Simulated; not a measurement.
**BH4ClO: molecular dynamics (part 1 of 3)**

System: BH4ClO.
Method: RKS PBE/6-31G*.

It belongs to a series of runs on one base structure; here: dynamics from the highest image of the converged band. Figures and captions count atoms from 1; the log counts them from 0 in places.

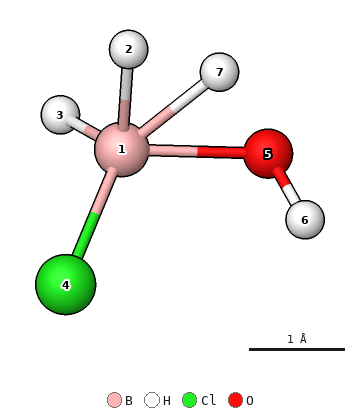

*The structure as given in the input (ball-and-stick view, seen at a tilt; atoms are numbered from 1 in the order of the input).*

Bond lengths as drawn: B–Cl 1.81 Å, B–H 1.20 to 1.41 Å, B–O 1.57 Å and H–O 0.98 Å.

### The input
```yaml
crystal:
  periodic: [false, false, false]
  atoms:
    - { symbol: B, position_ang: [-0.022855, -0.266123, 0.007507] }
    - { symbol: H, position_ang: [-0.17977, 0.155904, 1.283026] }
    - { symbol: H, position_ang: [1.016602, 0.190613, -0.376716] }
    - { symbol: Cl, position_ang: [-1.535662, 0.157401, -0.893235] }
    - { symbol: O, position_ang: [0.090688, -1.791111, 0.369874] }
    - { symbol: H, position_ang: [-0.797021, -2.188348, 0.222497] }
    - { symbol: H, position_ang: [-0.109882, -0.880236, 1.274549] }
basis:
  gaussian: { orbitals: "6-31G*" }
hamiltonian:
  xc: pbe
md:
  timestep: 0.5
  n_steps: 200
  ensemble: nve
  temperature: 100.0
  initial_velocities: maxwell_boltzmann
  seed: 6721
```

Launch command:
```bash
dft run input.yaml --threads 1 --pin off --max-ram 2048MiB --backend cpu --events-out ev --progress --plain --runs-dir out
```

### Output
```
Engine: dft, aarch64-unknown-linux-gnu
Functional definition: PBE
  parameter kappa = 0.804
  parameter beta = 0.06672455060314922
  exchange = pbe_x(kappa = kappa, mu = beta*pi^2/3)
  correlation = pbe_c(beta = beta)
691 factors; their error is unknown
mean field evaluation 1: about -15298.1337 eV, gradient 4.4e1 eV
mean field evaluation 2: about -15284.7893 eV, gradient 9.4e1 eV
mean field evaluation 4: about -15301.6552 eV, gradient 3.1e0 eV
mean field evaluation 8: about -15301.6435 eV, gradient 1.6e-1 eV
mean field -15301.64355200 eV, -562.3250287094 hartree, gradient 5.2e-5 eV, S^2 0.000000; 0 other end points of the search recorded, 0 dependent functions left out
the calculation of the forces begins
reference -15301.64357447 eV, -562.3250295354 hartree; 17, 17 occupied and 40, 40 virtual orbitals, 691 factors
md step     0: t =     0.00 fs  T =   100.0 K  F+E_penalty+E_count = -15301.64355200 eV  E_kin = 0.064630 eV  conserved = -15301.57892200 eV  (24 SCF iters)
these checks for a lower state are left out or cut short: starts, cluster_reference, orbital_swaps, neighbouring_geometries, increment
691 factors; their error is unknown
mean field evaluation 16: about -15301.6794 eV, gradient 4.6e-1 eV
mean field -15301.64321220 eV, -562.3250162222 hartree, gradient 7.9e-6 eV, S^2 0.000000; 0 other end points of the search recorded, 0 dependent functions left out
the calculation of the forces begins
reference -15301.64323466 eV, -562.3250170476 hartree; 17, 17 occupied and 40, 40 virtual orbitals, 691 factors
md step     1: t =     0.50 fs  T =    99.5 K  F+E_penalty+E_count = -15301.64321220 eV  E_kin = 0.064299 eV  conserved = -15301.57891338 eV  (29 SCF iters)
[... from here on the SCF iterations and repeated set-up lines of each step are left out, up to the last step ...]
md step     2: t =     1.00 fs  T =    98.1 K  F+E_penalty+E_count = -15301.64228859 eV  E_kin = 0.063398 eV  conserved = -15301.57889081 eV  (29 SCF iters)
md step     3: t =     1.50 fs  T =    96.4 K  F+E_penalty+E_count = -15301.64113395 eV  E_kin = 0.062272 eV  conserved = -15301.57886168 eV  (29 SCF iters)
md step     4: t =     2.00 fs  T =    95.0 K  F+E_penalty+E_count = -15301.64020544 eV  E_kin = 0.061371 eV  conserved = -15301.57883477 eV  (28 SCF iters)
md step     5: t =     2.50 fs  T =    94.6 K  F+E_penalty+E_count = -15301.63992981 eV  E_kin = 0.061114 eV  conserved = -15301.57881600 eV  (29 SCF iters)
md step     6: t =     3.00 fs  T =    95.6 K  F+E_penalty+E_count = -15301.64061189 eV  E_kin = 0.061806 eV  conserved = -15301.57880549 eV  (29 SCF iters)
md step     7: t =     3.50 fs  T =    98.5 K  F+E_penalty+E_count = -15301.64243038 eV  E_kin = 0.063632 eV  conserved = -15301.57879826 eV  (29 SCF iters)
md step     8: t =     4.00 fs  T =   103.2 K  F+E_penalty+E_count = -15301.64551617 eV  E_kin = 0.066729 eV  conserved = -15301.57878690 eV  (28 SCF iters)
md step     9: t =     4.50 fs  T =   110.3 K  F+E_penalty+E_count = -15301.65006840 eV  E_kin = 0.071303 eV  conserved = -15301.57876533 eV  (28 SCF iters)
md step    10: t =     5.00 fs  T =   120.2 K  F+E_penalty+E_count = -15301.65644857 eV  E_kin = 0.077717 eV  conserved = -15301.57873173 eV  (29 SCF iters)
md step    11: t =     5.50 fs  T =   133.9 K  F+E_penalty+E_count = -15301.66521029 eV  E_kin = 0.086521 eV  conserved = -15301.57868921 eV  (28 SCF iters)
md step    12: t =     6.00 fs  T =   152.3 K  F+E_penalty+E_count = -15301.67705546 eV  E_kin = 0.098411 eV  conserved = -15301.57864472 eV  (28 SCF iters)
md step    13: t =     6.50 fs  T =   176.6 K  F+E_penalty+E_count = -15301.69273375 eV  E_kin = 0.114127 eV  conserved = -15301.57860719 eV  (28 SCF iters)
md step    14: t =     7.00 fs  T =   207.8 K  F+E_penalty+E_count = -15301.71291153 eV  E_kin = 0.134325 eV  conserved = -15301.57858676 eV  (29 SCF iters)
md step    15: t =     7.50 fs  T =   246.7 K  F+E_penalty+E_count = -15301.73802847 eV  E_kin = 0.159434 eV  conserved = -15301.57859442 eV  (28 SCF iters)
md step    16: t =     8.00 fs  T =   293.2 K  F+E_penalty+E_count = -15301.76815056 eV  E_kin = 0.189509 eV  conserved = -15301.57864154 eV  (27 SCF iters)
md step    17: t =     8.50 fs  T =   346.7 K  F+E_penalty+E_count = -15301.80282714 eV  E_kin = 0.224089 eV  conserved = -15301.57873803 eV  (25 SCF iters)
md step    18: t =     9.00 fs  T =   405.5 K  F+E_penalty+E_count = -15301.84098318 eV  E_kin = 0.262098 eV  conserved = -15301.57888566 eV  (27 SCF iters)
md step    19: t =     9.50 fs  T =   467.1 K  F+E_penalty+E_count = -15301.88094064 eV  E_kin = 0.301876 eV  conserved = -15301.57906508 eV  (27 SCF iters)
md step    20: t =    10.00 fs  T =   528.4 K  F+E_penalty+E_count = -15301.92074668 eV  E_kin = 0.341527 eV  conserved = -15301.57921985 eV  (27 SCF iters)
md step    21: t =    10.50 fs  T =   587.6 K  F+E_penalty+E_count = -15301.95899687 eV  E_kin = 0.379738 eV  conserved = -15301.57925927 eV  (27 SCF iters)
md step    22: t =    11.00 fs  T =   645.1 K  F+E_penalty+E_count = -15301.99605993 eV  E_kin = 0.416951 eV  conserved = -15301.57910862 eV  (28 SCF iters)
md step    23: t =    11.50 fs  T =   705.8 K  F+E_penalty+E_count = -15302.03494176 eV  E_kin = 0.456133 eV  conserved = -15301.57880841 eV  (28 SCF iters)
md step    24: t =    12.00 fs  T =   776.5 K  F+E_penalty+E_count = -15302.08043177 eV  E_kin = 0.501854 eV  conserved = -15301.57857787 eV  (28 SCF iters)
md step    25: t =    12.50 fs  T =   862.1 K  F+E_penalty+E_count = -15302.13586996 eV  E_kin = 0.557176 eV  conserved = -15301.57869417 eV  (28 SCF iters)
md step    26: t =    13.00 fs  T =   959.5 K  F+E_penalty+E_count = -15302.19937226 eV  E_kin = 0.620143 eV  conserved = -15301.57922961 eV  (28 SCF iters)
md step    27: t =    13.50 fs  T =  1057.0 K  F+E_penalty+E_count = -15302.26307435 eV  E_kin = 0.683133 eV  conserved = -15301.57994102 eV  (28 SCF iters)
md step    28: t =    14.00 fs  T =  1139.3 K  F+E_penalty+E_count = -15302.31677527 eV  E_kin = 0.736311 eV  conserved = -15301.58046380 eV  (27 SCF iters)
md step    29: t =    14.50 fs  T =  1195.5 K  F+E_penalty+E_count = -15302.35323989 eV  E_kin = 0.772655 eV  conserved = -15301.58058487 eV  (27 SCF iters)
md step    30: t =    15.00 fs  T =  1223.8 K  F+E_penalty+E_count = -15302.37130195 eV  E_kin = 0.790962 eV  conserved = -15301.58033962 eV  (27 SCF iters)
md step    31: t =    15.50 fs  T =  1230.8 K  F+E_penalty+E_count = -15302.37536889 eV  E_kin = 0.795457 eV  conserved = -15301.57991191 eV  (27 SCF iters)
md step    32: t =    16.00 fs  T =  1227.3 K  F+E_penalty+E_count = -15302.37270141 eV  E_kin = 0.793216 eV  conserved = -15301.57948525 eV  (27 SCF iters)
md step    33: t =    16.50 fs  T =  1224.5 K  F+E_penalty+E_count = -15302.37056698 eV  E_kin = 0.791395 eV  conserved = -15301.57917241 eV  (27 SCF iters)
md step    34: t =    17.00 fs  T =  1230.6 K  F+E_penalty+E_count = -15302.37436610 eV  E_kin = 0.795344 eV  conserved = -15301.57902202 eV  (27 SCF iters)
md step    35: t =    17.50 fs  T =  1249.8 K  F+E_penalty+E_count = -15302.38676217 eV  E_kin = 0.807720 eV  conserved = -15301.57904217 eV  (27 SCF iters)
md step    36: t =    18.00 fs  T =  1281.6 K  F+E_penalty+E_count = -15302.40749285 eV  E_kin = 0.828275 eV  conserved = -15301.57921741 eV  (25 SCF iters)
md step    37: t =    18.50 fs  T =  1321.5 K  F+E_penalty+E_count = -15302.43358913 eV  E_kin = 0.854073 eV  conserved = -15301.57951632 eV  (26 SCF iters)
md step    38: t =    19.00 fs  T =  1361.6 K  F+E_penalty+E_count = -15302.45988566 eV  E_kin = 0.880000 eV  conserved = -15301.57988569 eV  (27 SCF iters)
md step    39: t =    19.50 fs  T =  1392.0 K  F+E_penalty+E_count = -15302.47991101 eV  E_kin = 0.899679 eV  conserved = -15301.58023230 eV  (27 SCF iters)
md step    40: t =    20.00 fs  T =  1403.4 K  F+E_penalty+E_count = -15302.48740460 eV  E_kin = 0.906991 eV  conserved = -15301.58041342 eV  (27 SCF iters)
md step    41: t =    20.50 fs  T =  1389.9 K  F+E_penalty+E_count = -15302.47853820 eV  E_kin = 0.898261 eV  conserved = -15301.58027726 eV  (27 SCF iters)
md step    42: t =    21.00 fs  T =  1353.0 K  F+E_penalty+E_count = -15302.45419878 eV  E_kin = 0.874427 eV  conserved = -15301.57977209 eV  (26 SCF iters)
md step    43: t =    21.50 fs  T =  1302.3 K  F+E_penalty+E_count = -15302.42073161 eV  E_kin = 0.841661 eV  conserved = -15301.57907066 eV  (27 SCF iters)
md step    44: t =    22.00 fs  T =  1251.6 K  F+E_penalty+E_count = -15302.38745223 eV  E_kin = 0.808903 eV  conserved = -15301.57854882 eV  (27 SCF iters)
md step    45: t =    22.50 fs  T =  1211.3 K  F+E_penalty+E_count = -15302.36138547 eV  E_kin = 0.782867 eV  conserved = -15301.57851806 eV  (26 SCF iters)
md step    46: t =    23.00 fs  T =  1182.1 K  F+E_penalty+E_count = -15302.34293752 eV  E_kin = 0.763992 eV  conserved = -15301.57894600 eV  (26 SCF iters)
md step    47: t =    23.50 fs  T =  1155.5 K  F+E_penalty+E_count = -15302.32629015 eV  E_kin = 0.746796 eV  conserved = -15301.57949443 eV  (26 SCF iters)
md step    48: t =    24.00 fs  T =  1120.6 K  F+E_penalty+E_count = -15302.30404096 eV  E_kin = 0.724215 eV  conserved = -15301.57982564 eV  (27 SCF iters)
md step    49: t =    24.50 fs  T =  1070.9 K  F+E_penalty+E_count = -15302.27197195 eV  E_kin = 0.692152 eV  conserved = -15301.57982012 eV  (26 SCF iters)
md step    50: t =    25.00 fs  T =  1007.7 K  F+E_penalty+E_count = -15302.23083513 eV  E_kin = 0.651278 eV  conserved = -15301.57955665 eV  (27 SCF iters)
md step    51: t =    25.50 fs  T =   937.8 K  F+E_penalty+E_count = -15302.18525362 eV  E_kin = 0.606069 eV  conserved = -15301.57918413 eV  (27 SCF iters)
md step    52: t =    26.00 fs  T =   870.6 K  F+E_penalty+E_count = -15302.14147982 eV  E_kin = 0.562649 eV  conserved = -15301.57883103 eV  (27 SCF iters)
md step    53: t =    26.50 fs  T =   815.1 K  F+E_penalty+E_count = -15302.10536610 eV  E_kin = 0.526784 eV  conserved = -15301.57858252 eV  (27 SCF iters)
md step    54: t =    27.00 fs  T =   777.5 K  F+E_penalty+E_count = -15302.08096567 eV  E_kin = 0.502474 eV  conserved = -15301.57849165 eV  (26 SCF iters)
md step    55: t =    27.50 fs  T =   759.8 K  F+E_penalty+E_count = -15302.06965631 eV  E_kin = 0.491066 eV  conserved = -15301.57859047 eV  (25 SCF iters)
md step    56: t =    28.00 fs  T =   759.4 K  F+E_penalty+E_count = -15302.06965272 eV  E_kin = 0.490768 eV  conserved = -15301.57888426 eV  (27 SCF iters)
md step    57: t =    28.50 fs  T =   768.5 K  F+E_penalty+E_count = -15302.07600868 eV  E_kin = 0.496682 eV  conserved = -15301.57932679 eV  (28 SCF iters)
md step    58: t =    29.00 fs  T =   776.2 K  F+E_penalty+E_count = -15302.08147451 eV  E_kin = 0.501686 eV  conserved = -15301.57978898 eV  (26 SCF iters)
md step    59: t =    29.50 fs  T =   771.4 K  F+E_penalty+E_count = -15302.07862538 eV  E_kin = 0.498569 eV  conserved = -15301.58005672 eV  (27 SCF iters)
md step    60: t =    30.00 fs  T =   747.7 K  F+E_penalty+E_count = -15302.06318160 eV  E_kin = 0.483269 eV  conserved = -15301.57991252 eV  (27 SCF iters)
md step    61: t =    30.50 fs  T =   708.4 K  F+E_penalty+E_count = -15302.03717740 eV  E_kin = 0.457856 eV  conserved = -15301.57932131 eV  (27 SCF iters)
md step    62: t =    31.00 fs  T =   666.4 K  F+E_penalty+E_count = -15302.00925634 eV  E_kin = 0.430668 eV  conserved = -15301.57858870 eV  (27 SCF iters)
md step    63: t =    31.50 fs  T =   637.2 K  F+E_penalty+E_count = -15301.99004334 eV  E_kin = 0.411817 eV  conserved = -15301.57822586 eV  (27 SCF iters)
md step    64: t =    32.00 fs  T =   628.6 K  F+E_penalty+E_count = -15301.98477972 eV  E_kin = 0.406277 eV  conserved = -15301.57850315 eV  (27 SCF iters)
md step    65: t =    32.50 fs  T =   634.9 K  F+E_penalty+E_count = -15301.98948804 eV  E_kin = 0.410312 eV  conserved = -15301.57917604 eV  (27 SCF iters)
md step    66: t =    33.00 fs  T =   641.6 K  F+E_penalty+E_count = -15301.99440203 eV  E_kin = 0.414657 eV  conserved = -15301.57974524 eV  (27 SCF iters)
md step    67: t =    33.50 fs  T =   636.3 K  F+E_penalty+E_count = -15301.99114460 eV  E_kin = 0.411245 eV  conserved = -15301.57989950 eV  (27 SCF iters)
md step    68: t =    34.00 fs  T =   615.5 K  F+E_penalty+E_count = -15301.97744209 eV  E_kin = 0.397784 eV  conserved = -15301.57965773 eV  (27 SCF iters)
md step    69: t =    34.50 fs  T =   584.7 K  F+E_penalty+E_count = -15301.95708717 eV  E_kin = 0.377869 eV  conserved = -15301.57921843 eV  (27 SCF iters)
md step    70: t =    35.00 fs  T =   554.3 K  F+E_penalty+E_count = -15301.93705907 eV  E_kin = 0.358275 eV  conserved = -15301.57878429 eV  (27 SCF iters)
md step    71: t =    35.50 fs  T =   535.2 K  F+E_penalty+E_count = -15301.92437818 eV  E_kin = 0.345892 eV  conserved = -15301.57848607 eV  (27 SCF iters)
md step    72: t =    36.00 fs  T =   534.7 K  F+E_penalty+E_count = -15301.92395637 eV  E_kin = 0.345572 eV  conserved = -15301.57838418 eV  (27 SCF iters)
md step    73: t =    36.50 fs  T =   555.5 K  F+E_penalty+E_count = -15301.93753709 eV  E_kin = 0.359045 eV  conserved = -15301.57849185 eV  (27 SCF iters)
md step    74: t =    37.00 fs  T =   595.1 K  F+E_penalty+E_count = -15301.96343004 eV  E_kin = 0.384641 eV  conserved = -15301.57878866 eV  (24 SCF iters)
md step    75: t =    37.50 fs  T =   646.2 K  F+E_penalty+E_count = -15301.99685278 eV  E_kin = 0.417638 eV  conserved = -15301.57921459 eV  (26 SCF iters)
md step    76: t =    38.00 fs  T =   698.3 K  F+E_penalty+E_count = -15302.03094908 eV  E_kin = 0.451296 eV  conserved = -15301.57965333 eV  (27 SCF iters)
md step    77: t =    38.50 fs  T =   740.8 K  F+E_penalty+E_count = -15302.05869007 eV  E_kin = 0.478761 eV  conserved = -15301.57992904 eV  (27 SCF iters)
md step    78: t =    39.00 fs  T =   767.1 K  F+E_penalty+E_count = -15302.07562297 eV  E_kin = 0.495766 eV  conserved = -15301.57985722 eV  (27 SCF iters)
md step    79: t =    39.50 fs  T =   778.6 K  F+E_penalty+E_count = -15302.08259526 eV  E_kin = 0.503214 eV  conserved = -15301.57938101 eV  (27 SCF iters)
md step    80: t =    40.00 fs  T =   785.6 K  F+E_penalty+E_count = -15302.08644600 eV  E_kin = 0.507731 eV  conserved = -15301.57871468 eV  (27 SCF iters)
md step    81: t =    40.50 fs  T =   802.2 K  F+E_penalty+E_count = -15302.09673852 eV  E_kin = 0.518441 eV  conserved = -15301.57829784 eV  (27 SCF iters)
md step    82: t =    41.00 fs  T =   837.0 K  F+E_penalty+E_count = -15302.11943745 eV  E_kin = 0.540974 eV  conserved = -15301.57846312 eV  (27 SCF iters)
md step    83: t =    41.50 fs  T =   886.8 K  F+E_penalty+E_count = -15302.15224289 eV  E_kin = 0.573121 eV  conserved = -15301.57912217 eV  (27 SCF iters)
md step    84: t =    42.00 fs  T =   937.6 K  F+E_penalty+E_count = -15302.18584396 eV  E_kin = 0.605987 eV  conserved = -15301.57985719 eV  (27 SCF iters)
md step    85: t =    42.50 fs  T =   974.1 K  F+E_penalty+E_count = -15302.20984065 eV  E_kin = 0.629546 eV  conserved = -15301.58029495 eV  (26 SCF iters)
md step    86: t =    43.00 fs  T =   987.0 K  F+E_penalty+E_count = -15302.21819457 eV  E_kin = 0.637866 eV  conserved = -15301.58032852 eV  (27 SCF iters)
md step    87: t =    43.50 fs  T =   976.1 K  F+E_penalty+E_count = -15302.21094115 eV  E_kin = 0.630878 eV  conserved = -15301.58006311 eV  (27 SCF iters)
md step    88: t =    44.00 fs  T =   948.6 K  F+E_penalty+E_count = -15302.19272649 eV  E_kin = 0.613061 eV  conserved = -15301.57966547 eV  (27 SCF iters)
md step    89: t =    44.50 fs  T =   914.4 K  F+E_penalty+E_count = -15302.17027368 eV  E_kin = 0.591001 eV  conserved = -15301.57927266 eV  (27 SCF iters)
md step    90: t =    45.00 fs  T =   883.8 K  F+E_penalty+E_count = -15302.15019488 eV  E_kin = 0.571222 eV  conserved = -15301.57897282 eV  (27 SCF iters)
md step    91: t =    45.50 fs  T =   864.5 K  F+E_penalty+E_count = -15302.13752425 eV  E_kin = 0.558707 eV  conserved = -15301.57881730 eV  (27 SCF iters)
```

The PBE/6-31G* dynamics run behind this (7 atoms in its input) needed 4.2 min of wall time on one thread of Arm Neoverse V1, with a peak memory of 0.095 GiB. The host was shared, and the program was a development build.
